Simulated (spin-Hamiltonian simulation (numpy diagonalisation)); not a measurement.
# A silicon-centred radical: resonance fields against angle

Each point is a computed resonance of a silicon-centred radical at 9.4 GHz for one direction of the field in the zx plane. Spin S = 1/2; g⊥ = 2.0039 and g∥ = 2.0011; A⊥(²⁹Si) = −826 MHz and A∥(²⁹Si) = −1027 MHz.

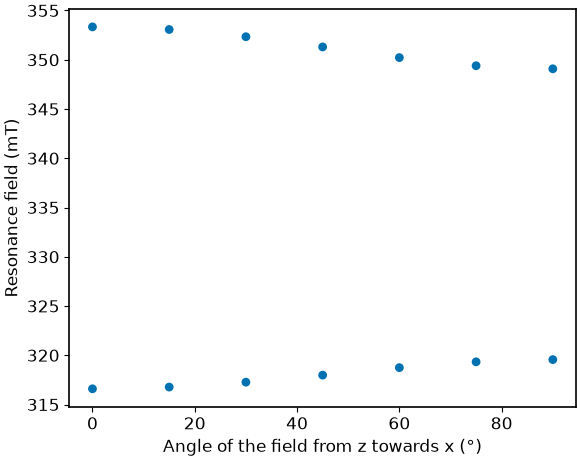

The ²⁹Si nucleus, with spin 1/2, splits the resonance into two. With the field along z the lines run from 316.6 to 353.3 mT, so |A| = g μ_B ΔB/h = 1030 MHz for a mean step of 36.74 mT. With the field along x the lines run from 319.6 to 349.1 mT, so |A| = g μ_B ΔB/h = 828 MHz for a mean step of 29.52 mT.
